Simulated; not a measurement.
# C₇H₇O radical: geometry at several levels

Aim: geometry at several levels, for C₇H₇O radical, with the cost of each level. Spin multiplicity 2.

Computed with an electronic-structure code (the levels named in each step, unless a step's input says otherwise).

### 1 Starting point

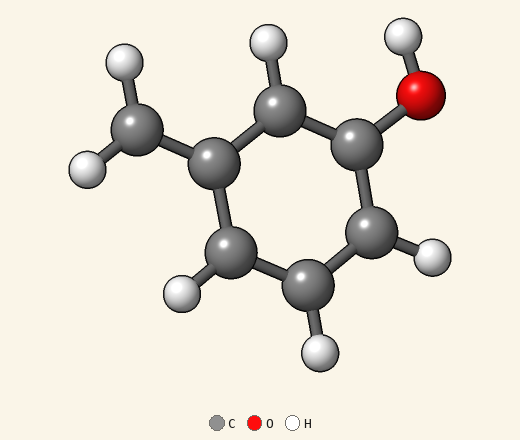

Start, viewed from a chosen angle; carbon grey, oxygen red, hydrogen white.

Coordinates:

```xyz
15

C     2.6163   -0.4467    0.3627
C     1.3152   -0.0345    0.1700
C     0.9831    1.3441    0.0514
C    -0.3173    1.7397   -0.1361
C    -1.3438    0.8066   -0.2144
C    -1.0482   -0.5574   -0.1044
O    -2.0865   -1.4347   -0.1896
C     0.2502   -0.9725    0.0832
H     3.4212    0.2619    0.4289
H     2.8647   -1.4886    0.4525
H     1.7768    2.0728    0.1127
H    -0.5550    2.7900   -0.2235
H    -2.3688    1.1056   -0.3594
H    -1.7577   -2.3374   -0.1023
H     0.4797   -2.0267    0.1692
```

### 2 A rough first relaxation, PBE-D4/def2-SVP

File input.yaml:

```yaml
crystal:
  periodic: [false, false, false]
  atoms:
    - { symbol: C, position_ang: [2.61632, -0.44671, 0.36273] }
    - { symbol: C, position_ang: [1.31516, -0.0345, 0.17001] }
    - { symbol: C, position_ang: [0.9831, 1.34415, 0.05144] }
    - { symbol: C, position_ang: [-0.31732, 1.7397, -0.13609] }
    - { symbol: C, position_ang: [-1.34379, 0.80665, -0.21438] }
    - { symbol: C, position_ang: [-1.04821, -0.55737, -0.1044] }
    - { symbol: O, position_ang: [-2.08652, -1.43468, -0.18964] }
    - { symbol: C, position_ang: [0.25018, -0.97246, 0.08319] }
    - { symbol: H, position_ang: [3.42116, 0.26194, 0.42886] }
    - { symbol: H, position_ang: [2.86474, -1.48864, 0.45247] }
    - { symbol: H, position_ang: [1.77684, 2.0728, 0.11268] }
    - { symbol: H, position_ang: [-0.55501, 2.78995, -0.2235] }
    - { symbol: H, position_ang: [-2.3688, 1.10562, -0.35942] }
    - { symbol: H, position_ang: [-1.75774, -2.33743, -0.10234] }
    - { symbol: H, position_ang: [0.47966, -2.02674, 0.16921] }
magnetization:
  spin_polarized: true
  initial_magnetization: 1
basis:
  gaussian: { orbitals: def2-SVP }
hamiltonian:
  xc: pbe
  dispersion: d4
relax:
  f_tol: 0.03
  max_steps: 200
```

On the command line:

```bash
$ dft run input.yaml --threads 4 --pin off --max-ram 10240MiB --backend cpu --events-out ev --progress --plain --runs-dir out
```

What it wrote, cut to the lines that bear on the results:

```text
Warning: RAYON_NUM_THREADS=4 ignored (pool sized by the plan → 4); use --threads N
[...]
Functional definition: PBE
[...]
1655 factors; their error is unknown
[...]
mean field -9400.25018866 eV, -345.4528227148 hartree, gradient 6.0e-5 eV, S^2 0.763649; 0 other end points of the search recorded, 0 dependent functions left out
[...]
reference -9400.25022131 eV, -345.4528239148 hartree; 29, 28 occupied and 118, 119 virtual orbitals, 1655 factors
relax step   1: F+E_penalty+E_count = -9400.65507558 eV  Δ(F+E_penalty+E_count) = +0.000e0 eV  max|allowed force component| = 8.996e-1 eV/Å  Δτ_max = 0.0000 Å  (37 SCF iters, accepted)
[...]
relax step   3: F+E_penalty+E_count = -9400.78165345 eV  Δ(F+E_penalty+E_count) = -1.042e-2 eV  max|allowed force component| = 9.277e-2 eV/Å  Δτ_max = 0.0151 Å  (41 SCF iters, accepted)
[...]
relax step   4: F+E_penalty+E_count = -9400.78187139 eV  Δ(F+E_penalty+E_count) = -2.179e-4 eV  max|allowed force component| = 7.625e-3 eV/Å  Δτ_max = 0.0044 Å  (34 SCF iters, accepted)
1655 factors; their error is unknown
[...]
mean field -9400.38159689 eV, -345.4576518783 hartree, gradient 1.1e-5 eV, S^2 0.764361; 1 other end points of the search recorded, 0 dependent functions left out
[...]
reference -9400.38163014 eV, -345.4576531001 hartree; 29, 28 occupied and 118, 119 virtual orbitals, 1655 factors
Total energy: -9400.78190463 eV, -345.4723629165 hartree
Atom 0 at     2.654798    -0.456661     0.366474 Å, force     0.006199    -0.001012    -0.000590 eV/Å
Atom 1 at     1.321136    -0.037616     0.171912 Å, force    -0.001443     0.004577     0.001231 eV/Å
Atom 2 at     0.991546     1.353100     0.054140 Å, force    -0.001904    -0.004618     0.002303 eV/Å
Atom 3 at    -0.330506     1.753345    -0.137434 Å, force     0.000170    -0.001754    -0.003363 eV/Å
Atom 4 at    -1.370539     0.811594    -0.220522 Å, force    -0.000983     0.000806     0.002844 eV/Å
Atom 5 at    -1.071383    -0.567677    -0.107069 Å, force     0.004067     0.003833    -0.001147 eV/Å
Atom 6 at    -2.116053    -1.437723    -0.194348 Å, force    -0.000495     0.004082     0.000306 eV/Å
Atom 7 at     0.249455    -0.984262     0.085495 Å, force    -0.007625    -0.000677    -0.000827 eV/Å
Atom 8 at     3.471483     0.276899     0.431645 Å, force    -0.000282     0.001602     0.000142 eV/Å
Atom 9 at     2.909070    -1.523027     0.456701 Å, force    -0.000237    -0.002702     0.000618 eV/Å
Atom 10 at     1.797939     2.099003     0.118069 Å, force    -0.001680    -0.001096    -0.001449 eV/Å
Atom 11 at    -0.569381     2.824356    -0.226423 Å, force     0.000135    -0.000256     0.001166 eV/Å
Atom 12 at    -2.416126     1.115357    -0.371042 Å, force     0.000316    -0.000349    -0.001094 eV/Å
Atom 13 at    -1.769415    -2.344393    -0.100434 Å, force     0.003916    -0.003466     0.000624 eV/Å
Atom 14 at     0.477747    -2.060015     0.173657 Å, force    -0.000155     0.001030    -0.000762 eV/Å
Dipole moment:     0.090171    -0.220496     0.023717 e Å
```

Wall time 21 s (4 threads of Intel Xeon Platinum 8259CL at 2.50GHz (Skylake/Cascade Lake), shared host); peak memory 0.28 GiB.

The steps of the relaxation:

```csv
step,energy from step 1 (eV),largest force component (eV/Å)
1,0.0000,0.8996
2,-0.1162,0.3609
3,-0.1266,0.0928
4,-0.1268,0.0076
```

Step 1 is the start.

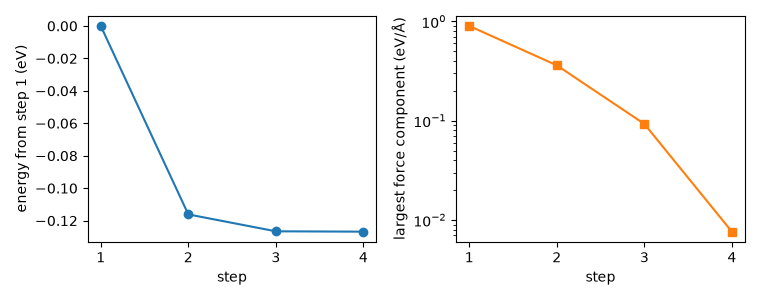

Energy and largest force along the relaxation.

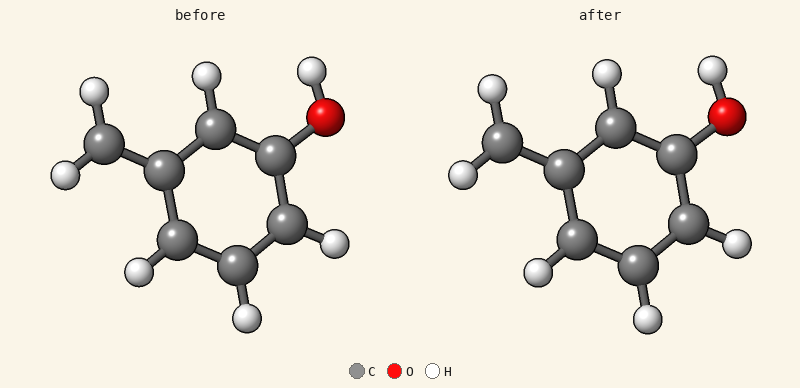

Before and after, at one scale.

Before: Bond lengths (14 of 15 bonds, heavy atoms first): C1–C2 1.378 Å, C2–C3 1.423 Å, C3–C4 1.372 Å, C4–C5 1.389 Å, C5–C6 1.400 Å, C6–O7 1.362 Å, C2–C8 1.422 Å, C6–C8 1.376 Å, C1–H9 1.074 Å, C1–H10 1.075 Å, C3–H11 1.079 Å, C4–H12 1.080 Å, C5–H13 1.078 Å, O7–H14 0.965 Å. Angles (14 of 22 angles, heavy atoms first): C1–C2–C3 121.4°, C1–C2–C8 121.2°, C3–C2–C8 117.3°, C2–C3–C4 120.8°, C3–C4–C5 121.0°, C4–C5–C6 119.6°, C5–C6–O7 117.5°, C5–C6–C8 120.3°, O7–C6–C8 122.2°, C2–C8–C6 121.1°, C2–C1–H9 121.2°, C2–C1–H10 121.3°, C2–C3–H11 118.5°, C4–C3–H11 120.7°.

After: Bond lengths (14 of 15 bonds, heavy atoms first): C1–C2 1.411 Å, C2–C3 1.434 Å, C3–C4 1.395 Å, C4–C5 1.406 Å, C5–C6 1.416 Å, C6–O7 1.362 Å, C2–C8 1.433 Å, C6–C8 1.398 Å, C1–H9 1.100 Å, C1–H10 1.100 Å, C3–H11 1.100 Å, C4–H12 1.101 Å, C5–H13 1.099 Å, O7–H14 0.975 Å. Angles (14 of 22 angles, heavy atoms first): C1–C2–C3 121.1°, C1–C2–C8 121.3°, C3–C2–C8 117.6°, C2–C3–C4 120.5°, C3–C4–C5 121.2°, C4–C5–C6 119.4°, C5–C6–O7 117.1°, C5–C6–C8 120.1°, O7–C6–C8 122.9°, C2–C8–C6 121.2°, C2–C1–H9 120.8°, C2–C1–H10 121.2°, C2–C3–H11 119.0°, C4–C3–H11 120.5°.

### 3 Relaxation, HF/STO-3G

File input.yaml:

```yaml
crystal:
  periodic: [false, false, false]
  atoms:
    - { symbol: C, position_ang: [2.65479825, -0.45666122, 0.36647367] }
    - { symbol: C, position_ang: [1.32113551, -0.03761566, 0.17191209] }
    - { symbol: C, position_ang: [0.9915456, 1.35310026, 0.0541404] }
    - { symbol: C, position_ang: [-0.33050582, 1.75334524, -0.13743362] }
    - { symbol: C, position_ang: [-1.37053853, 0.81159393, -0.22052212] }
    - { symbol: C, position_ang: [-1.07138326, -0.56767678, -0.1070691] }
    - { symbol: O, position_ang: [-2.11605265, -1.43772319, -0.19434792] }
    - { symbol: C, position_ang: [0.24945456, -0.98426249, 0.08549479] }
    - { symbol: H, position_ang: [3.47148303, 0.27689886, 0.43164517] }
    - { symbol: H, position_ang: [2.90906958, -1.52302673, 0.45670091] }
    - { symbol: H, position_ang: [1.79793912, 2.09900324, 0.11806865] }
    - { symbol: H, position_ang: [-0.56938092, 2.82435596, -0.22642308] }
    - { symbol: H, position_ang: [-2.41612623, 1.11535663, -0.37104241] }
    - { symbol: H, position_ang: [-1.76941512, -2.34439288, -0.10043447] }
    - { symbol: H, position_ang: [0.47774687, -2.06001516, 0.17365703] }
magnetization:
  spin_polarized: true
  initial_magnetization: 1
basis:
  gaussian: { orbitals: STO-3G }
hamiltonian:
  xc: hf
relax:
  f_tol: 0.004
  max_steps: 150
```

On the command line:

```bash
$ dft run input.yaml --threads 4 --pin off --max-ram 10240MiB --backend cpu --events-out ev --progress --plain --runs-dir out
```

What it wrote, cut to the lines that bear on the results:

```text
Warning: RAYON_NUM_THREADS=4 ignored (pool sized by the plan → 4); use --threads N
[...]
Functional definition: HF
[...]
737 factors; integrals over basis functions are off by at most 1.7e-5 eV
[...]
mean field -9244.28518596 eV, -339.7212145824 hartree, gradient 1.5e-5 eV, S^2 1.723026; 2 other end points of the search recorded, 0 dependent functions left out
[...]
reference -9244.28518596 eV, -339.7212145824 hartree; 29, 28 occupied and 18, 19 virtual orbitals, 737 factors
relax step   1: F+E_penalty+E_count = -9244.28518596 eV  Δ(F+E_penalty+E_count) = +0.000e0 eV  max|allowed force component| = 2.157e0 eV/Å  Δτ_max = 0.0000 Å  (154 SCF iters, accepted)
[...]
relax step   4: F+E_penalty+E_count = -9244.40245640 eV  Δ(F+E_penalty+E_count) = -1.683e-4 eV  max|allowed force component| = 1.051e-2 eV/Å  Δτ_max = 0.0052 Å  (70 SCF iters, accepted)
[...]
Atom 5 at    -1.078822    -0.568074    -0.107914 Å, force     0.002191    -0.000354     0.000534 eV/Å
Atom 6 at    -2.154580    -1.459560    -0.198008 Å, force    -0.001411    -0.000533    -0.000115 eV/Å
Atom 7 at     0.253660    -0.992225     0.086538 Å, force     0.002414     0.001161    -0.000408 eV/Å
Atom 8 at     3.478345     0.254551     0.433853 Å, force     0.000171     0.000095    -0.000007 eV/Å
Atom 9 at     2.919927    -1.509331     0.457517 Å, force    -0.000152     0.000126     0.000031 eV/Å
Atom 10 at     1.788472     2.096124     0.116613 Å, force    -0.000182     0.000204    -0.000068 eV/Å
Atom 11 at    -0.568317     2.826801    -0.226448 Å, force    -0.000231    -0.000359     0.000413 eV/Å
Atom 12 at    -2.407306     1.126438    -0.370661 Å, force    -0.000564     0.000979    -0.000312 eV/Å
Atom 13 at    -1.754886    -2.358656    -0.097836 Å, force     0.000073     0.001380    -0.000074 eV/Å
Atom 14 at     0.475081    -2.048965     0.172214 Å, force    -0.000841     0.000725     0.000046 eV/Å
Dipole moment:     0.246172    -0.114179     0.037845 e Å
```

It took 10 s on 4 threads of Intel Xeon Platinum 8259CL at 2.50GHz (Skylake/Cascade Lake), shared host; peak memory 0.15 GiB.

The steps of the relaxation:

| step | energy from step 1 (eV) | largest force component (eV/Å) |
| --- | --- | --- |
| 1 | 0.0000 | 2.1572 |
| 2 | -0.1109 | 0.6369 |
| 3 | -0.1171 | 0.0689 |
| 4 | -0.1173 | 0.0105 |
| 5 | -0.1173 | 0.0024 |

Step 1 is the start.

Before: Bond lengths (14 of 15 bonds, heavy atoms first): C1–C2 1.411 Å, C2–C3 1.434 Å, C3–C4 1.395 Å, C4–C5 1.406 Å, C5–C6 1.416 Å, C6–O7 1.362 Å, C2–C8 1.433 Å, C6–C8 1.398 Å, C1–H9 1.100 Å, C1–H10 1.100 Å, C3–H11 1.100 Å, C4–H12 1.101 Å, C5–H13 1.099 Å, O7–H14 0.975 Å. Angles (14 of 22 angles, heavy atoms first): C1–C2–C3 121.1°, C1–C2–C8 121.3°, C3–C2–C8 117.6°, C2–C3–C4 120.5°, C3–C4–C5 121.2°, C4–C5–C6 119.4°, C5–C6–O7 117.1°, C5–C6–C8 120.1°, O7–C6–C8 122.9°, C2–C8–C6 121.2°, C2–C1–H9 120.8°, C2–C1–H10 121.2°, C2–C3–H11 119.0°, C4–C3–H11 120.5°.

After: Bond lengths (14 of 15 bonds, heavy atoms first): C1–C2 1.421 Å, C2–C3 1.442 Å, C3–C4 1.409 Å, C4–C5 1.415 Å, C5–C6 1.425 Å, C6–O7 1.400 Å, C2–C8 1.441 Å, C6–C8 1.412 Å, C1–H9 1.081 Å, C1–H10 1.081 Å, C3–H11 1.082 Å, C4–H12 1.083 Å, C5–H13 1.082 Å, O7–H14 0.989 Å. Angles (14 of 22 angles, heavy atoms first): C1–C2–C3 121.2°, C1–C2–C8 121.0°, C3–C2–C8 117.8°, C2–C3–C4 120.8°, C3–C4–C5 120.6°, C4–C5–C6 119.7°, C5–C6–O7 116.9°, C5–C6–C8 120.2°, O7–C6–C8 122.9°, C2–C8–C6 120.9°, C2–C1–H9 121.1°, C2–C1–H10 121.2°, C2–C3–H11 119.0°, C4–C3–H11 120.2°.

### 4 Relaxation, HF/6-31G*

Edit input.yaml of step 3 so:

```diff
@@ -22,3 +22,3 @@
 basis:
-  gaussian: { orbitals: STO-3G }
+  gaussian: { orbitals: "6-31G*" }
 hamiltonian:
```

On the command line:

```bash
$ dft run input.yaml --threads 4 --pin off --max-ram 10240MiB --backend cpu --events-out ev --progress --plain --runs-dir out
```

What it wrote:

```text
Warning: RAYON_NUM_THREADS=4 ignored (pool sized by the plan → 4); use --threads N
The last accepted step is kept in <dir> (removed where the run ends without a failure and the disk answers)
Engine: dft, x86_64-unknown-linux-gnu
Functional definition: HF
  exchange = exact_x
  correlation = 0
1529 factors; integrals over basis functions are off by at most 4.7e-4 eV
mean field evaluation 1: about -9355.4100 eV, gradient 2.6e1 eV
mean field evaluation 2: about -9355.5499 eV, gradient 2.6e1 eV
mean field evaluation 4: about -9359.8485 eV, gradient 4.4e0 eV
mean field evaluation 8: about -9360.3648 eV, gradient 9.4e-1 eV
mean field evaluation 16: about -9360.4431 eV, gradient 2.7e-5 eV
mean field evaluation 32: about -9357.9897 eV, gradient 1.2e1 eV
mean field -9360.44314999 eV, -343.9899410261 hartree, gradient 2.7e-5 eV, S^2 1.391173; 2 other end points of the search recorded, 0 dependent functions left out
the calculation of the forces begins
reference -9360.44314999 eV, -343.9899410261 hartree; 29, 28 occupied and 105, 106 virtual orbitals, 1529 factors
relax step   1: F+E_penalty+E_count = -9360.44314999 eV  Δ(F+E_penalty+E_count) = +0.000e0 eV  max|allowed force component| = 1.321e0 eV/Å  Δτ_max = 0.0000 Å  (91 SCF iters, accepted)
these checks for a lower state are left out or cut short: starts, cluster_reference, orbital_swaps, neighbouring_geometries, increment
1529 factors; integrals over basis functions are off by at most 4.4e-4 eV
mean field -9360.54738685 eV, -343.9937716598 hartree, gradient 4.2e-5 eV, S^2 1.366736; 0 other end points of the search recorded, 0 dependent functions left out
the calculation of the forces begins
reference -9360.54738685 eV, -343.9937716598 hartree; 29, 28 occupied and 105, 106 virtual orbitals, 1529 factors
relax step   2: F+E_penalty+E_count = -9360.54738685 eV  Δ(F+E_penalty+E_count) = -1.042e-1 eV  max|allowed force component| = 3.129e-1 eV/Å  Δτ_max = 0.0290 Å  (48 SCF iters, accepted)
these checks for a lower state are left out or cut short: starts, cluster_reference, orbital_swaps, neighbouring_geometries, increment
1529 factors; integrals over basis functions are off by at most 4.3e-4 eV
mean field -9360.55333382 eV, -343.9939902071 hartree, gradient 2.3e-5 eV, S^2 1.358422; 0 other end points of the search recorded, 0 dependent functions left out
the calculation of the forces begins
reference -9360.55333382 eV, -343.9939902071 hartree; 29, 28 occupied and 105, 106 virtual orbitals, 1529 factors
relax step   3: F+E_penalty+E_count = -9360.55333382 eV  Δ(F+E_penalty+E_count) = -5.947e-3 eV  max|allowed force component| = 5.283e-2 eV/Å  Δτ_max = 0.0085 Å  (41 SCF iters, accepted)
these checks for a lower state are left out or cut short: starts, cluster_reference, orbital_swaps, neighbouring_geometries, increment
1529 factors; integrals over basis functions are off by at most 4.3e-4 eV
mean field -9360.55352231 eV, -343.9939971338 hartree, gradient 1.9e-5 eV, S^2 1.358618; 0 other end points of the search recorded, 0 dependent functions left out
the calculation of the forces begins
reference -9360.55352231 eV, -343.9939971338 hartree; 29, 28 occupied and 105, 106 virtual orbitals, 1529 factors
relax step   4: F+E_penalty+E_count = -9360.55352231 eV  Δ(F+E_penalty+E_count) = -1.885e-4 eV  max|allowed force component| = 2.354e-2 eV/Å  Δτ_max = 0.0077 Å  (35 SCF iters, accepted)
these checks for a lower state are left out or cut short: starts, cluster_reference, orbital_swaps, neighbouring_geometries, increment
1529 factors; integrals over basis functions are off by at most 4.3e-4 eV
mean field -9360.55354088 eV, -343.9939978162 hartree, gradient 7.1e-5 eV, S^2 1.358509; 0 other end points of the search recorded, 0 dependent functions left out
the calculation of the forces begins
reference -9360.55354088 eV, -343.9939978162 hartree; 29, 28 occupied and 105, 106 virtual orbitals, 1529 factors
relax step   5: F+E_penalty+E_count = -9360.55354088 eV  Δ(F+E_penalty+E_count) = -1.857e-5 eV  max|allowed force component| = 5.767e-3 eV/Å  Δτ_max = 0.0015 Å  (33 SCF iters, accepted)
these checks for a lower state are left out or cut short: starts, cluster_reference, orbital_swaps, neighbouring_geometries, increment
1529 factors; integrals over basis functions are off by at most 4.3e-4 eV
mean field evaluation 64: about -9360.4017 eV, gradient 3.7e-1 eV
mean field -9360.55354241 eV, -343.9939978726 hartree, gradient 2.1e-5 eV, S^2 1.358488; 0 other end points of the search recorded, 0 dependent functions left out
the calculation of the forces begins
reference -9360.55354241 eV, -343.9939978726 hartree; 29, 28 occupied and 105, 106 virtual orbitals, 1529 factors
relax step   6: F+E_penalty+E_count = -9360.55354241 eV  Δ(F+E_penalty+E_count) = -1.533e-6 eV  max|allowed force component| = 7.044e-4 eV/Å  Δτ_max = 0.0005 Å  (31 SCF iters, accepted)
1529 factors; integrals over basis functions are off by at most 4.3e-4 eV
mean field evaluation 96: about -9360.3857 eV, gradient 5.4e-1 eV
mean field -9360.55354241 eV, -343.9939978726 hartree, gradient 2.1e-5 eV, S^2 1.358488; 3 other end points of the search recorded, 0 dependent functions left out
the calculation of the forces begins
reference -9360.55354241 eV, -343.9939978726 hartree; 29, 28 occupied and 105, 106 virtual orbitals, 1529 factors
Total energy: -9360.55354241 eV, -343.9939978726 hartree
Atom 0 at     2.645820    -0.452969     0.365040 Å, force     0.000096     0.000044     0.000026 eV/Å
Atom 1 at     1.319226    -0.033874     0.171636 Å, force     0.000309     0.000118     0.000264 eV/Å
Atom 2 at     0.989156     1.348573     0.054256 Å, force     0.000196    -0.000461     0.000171 eV/Å
Atom 3 at    -0.328946     1.747950    -0.136959 Å, force    -0.000573    -0.000252    -0.000634 eV/Å
Atom 4 at    -1.360694     0.803770    -0.218568 Å, force     0.000114     0.000704     0.000068 eV/Å
Atom 5 at    -1.054431    -0.562500    -0.105113 Å, force    -0.000157     0.000038     0.000006 eV/Å
Atom 6 at    -2.093366    -1.432112    -0.191683 Å, force    -0.000016     0.000306     0.000060 eV/Å
Atom 7 at     0.253249    -0.980086     0.085779 Å, force    -0.000050    -0.000237    -0.000141 eV/Å
Atom 8 at     3.448218     0.258333     0.429746 Å, force     0.000041    -0.000076    -0.000018 eV/Å
Atom 9 at     2.895697    -1.494235     0.453637 Å, force    -0.000027     0.000096    -0.000032 eV/Å
Atom 10 at     1.773433     2.081642     0.115441 Å, force    -0.000003    -0.000031    -0.000040 eV/Å
Atom 11 at    -0.563319     2.793658    -0.223873 Å, force     0.000056    -0.000074     0.000272 eV/Å
Atom 12 at    -2.382508     1.099014    -0.366065 Å, force    -0.000198    -0.000220     0.000003 eV/Å
Atom 13 at    -1.788461    -2.324088    -0.103905 Å, force     0.000054    -0.000113    -0.000047 eV/Å
Atom 14 at     0.476695    -2.030796     0.171452 Å, force     0.000156     0.000159     0.000042 eV/Å
Dipole moment:     0.246098    -0.151450     0.039939 e Å
```

Run time: 33 s. Hardware: 4 threads of Intel Xeon Platinum 8259CL at 2.50GHz (Skylake/Cascade Lake), shared host; peak memory 0.49 GiB.

The steps of the relaxation:

```csv
step,E - E(step 1) (eV),largest force component (eV/Å)
1,0.0000,1.3207
2,-0.1042,0.3129
3,-0.1102,0.0528
4,-0.1104,0.0235
5,-0.1104,0.0058
6,-0.1104,0.0007
```

Step 1 is the start.

Before: Bond lengths (14 of 15 bonds, heavy atoms first): C1–C2 1.411 Å, C2–C3 1.434 Å, C3–C4 1.395 Å, C4–C5 1.406 Å, C5–C6 1.416 Å, C6–O7 1.362 Å, C2–C8 1.433 Å, C6–C8 1.398 Å, C1–H9 1.100 Å, C1–H10 1.100 Å, C3–H11 1.100 Å, C4–H12 1.101 Å, C5–H13 1.099 Å, O7–H14 0.975 Å. Angles (14 of 22 angles, heavy atoms first): C1–C2–C3 121.1°, C1–C2–C8 121.3°, C3–C2–C8 117.6°, C2–C3–C4 120.5°, C3–C4–C5 121.2°, C4–C5–C6 119.4°, C5–C6–O7 117.1°, C5–C6–C8 120.1°, O7–C6–C8 122.9°, C2–C8–C6 121.2°, C2–C1–H9 120.8°, C2–C1–H10 121.2°, C2–C3–H11 119.0°, C4–C3–H11 120.5°.

After: Bond lengths (14 of 15 bonds, heavy atoms first): C1–C2 1.405 Å, C2–C3 1.426 Å, C3–C4 1.390 Å, C4–C5 1.401 Å, C5–C6 1.405 Å, C6–O7 1.358 Å, C2–C8 1.428 Å, C6–C8 1.386 Å, C1–H9 1.074 Å, C1–H10 1.074 Å, C3–H11 1.075 Å, C4–H12 1.075 Å, C5–H13 1.074 Å, O7–H14 0.947 Å. Angles (14 of 22 angles, heavy atoms first): C1–C2–C3 121.3°, C1–C2–C8 121.0°, C3–C2–C8 117.7°, C2–C3–C4 120.6°, C3–C4–C5 120.8°, C4–C5–C6 119.4°, C5–C6–O7 116.8°, C5–C6–C8 120.7°, O7–C6–C8 122.5°, C2–C8–C6 120.9°, C2–C1–H9 121.1°, C2–C1–H10 121.3°, C2–C3–H11 119.2°, C4–C3–H11 120.2°.

(Continued in part 2 of 2.)
